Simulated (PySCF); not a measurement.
# C3F6O (pentafluoropropanoyl fluoride): what the fields show

```xyz
10

O     2.2270   -0.6329   -0.3513
C     1.4465    0.1775   -0.0306
F     1.6299    1.4862   -0.2156
C     0.0642   -0.0667    0.6257
F     0.0835   -1.2246    1.3096
F    -0.2418    0.9145    1.4939
C    -1.0544   -0.1456   -0.4624
F    -2.2409   -0.3726    0.0774
F    -0.7894   -1.1251   -1.3228
F    -1.1156    0.9939   -1.1464
```

Geometry: GFN2-xTB.

Theory: CAM-B3LYP/def2-SVPD, SCF density, gas phase in PySCF.

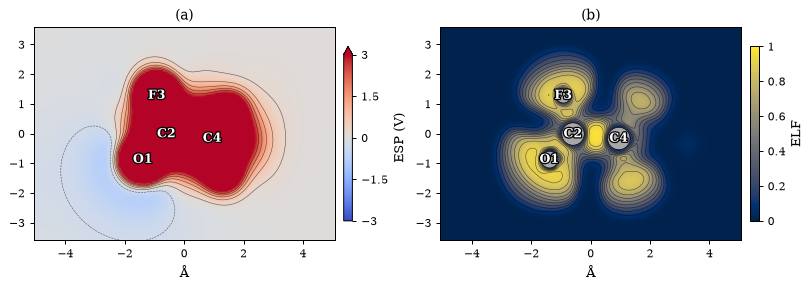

Figure 1. (a) electrostatic potential; (b) electron localisation function on the plane of atoms O1, C2 and C4. Grey discs cover the atomic cores in the ELF map.

Question: What does the map show?

Answer:
- The plane passes through O, C and F nuclei.
- C–O (1.17 Å): the ELF peaks at about 0.85 between the atoms; a short, multiple covalent bond.
- C–F (1.33 Å): the ELF peaks at about 0.85 between the atoms; a polar covalent bond.
- C–C (1.55 Å): the ELF peaks at about 1 between the atoms (localised, covalent bonding).
- The ELF also peaks beside O1 and F3, away from the bonds: lone-pair regions.
- In this plane, outside the dense part of the molecule, the potential is most negative (−0.8 V) near O1.

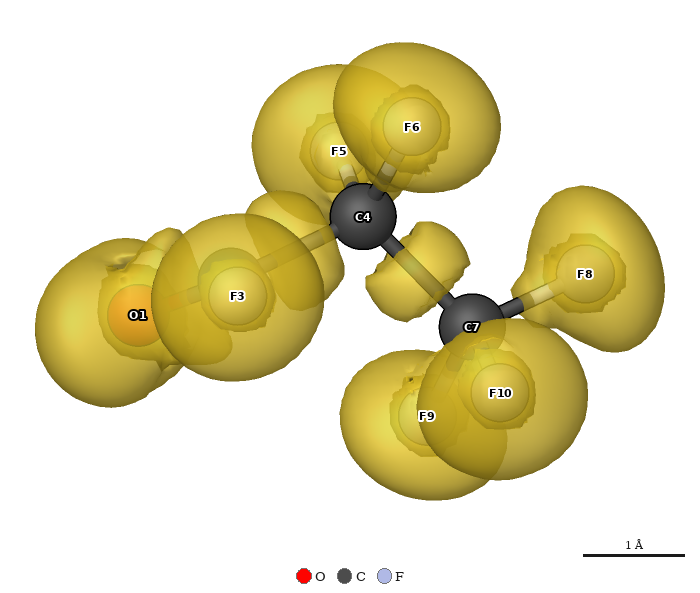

Figure 2. Isosurface of the ELF at 0.75 (yellow), seen at a tilt. Only the valence region is drawn (cores and ρ < 0.01 e/Å³ removed).

Question: What do the ELF domains correspond to?

Answer: The ELF exceeds this value in two regions between bonded C–C atoms (shared pairs), six regions on F in which the atom's valence shell and bonds are merged and one region on O in which the atom's valence shell and bonds are merged. Profiles from the grid: C–F (1.32 Å): the ELF peaks at about 0.85 between the atoms, as expected for a shared but strongly polarised pair.

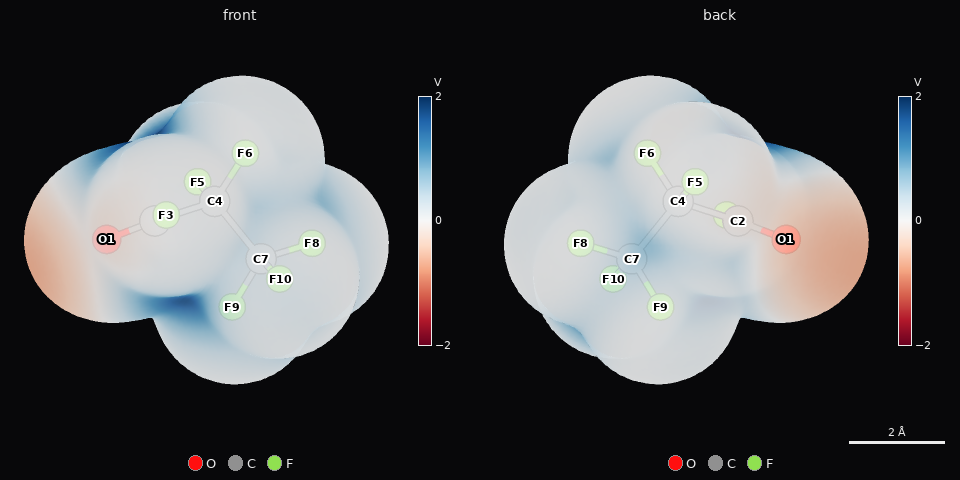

Figure 3. The electrostatic potential painted on the density surface at 0.001 e/bohr³, seen from the front and from behind; red is negative and blue positive.

Question: Describe the electrostatic potential map.

Answer: The most negative region (about −0.7 V) lies over O1, the most positive (about +1.9 V) over the π face of C2.

Time and hardware: the TDDFT CAM-B3LYP/def2-SVPD run behind this (10 atoms in its input) took 2.9 min on one thread (processor not recorded).
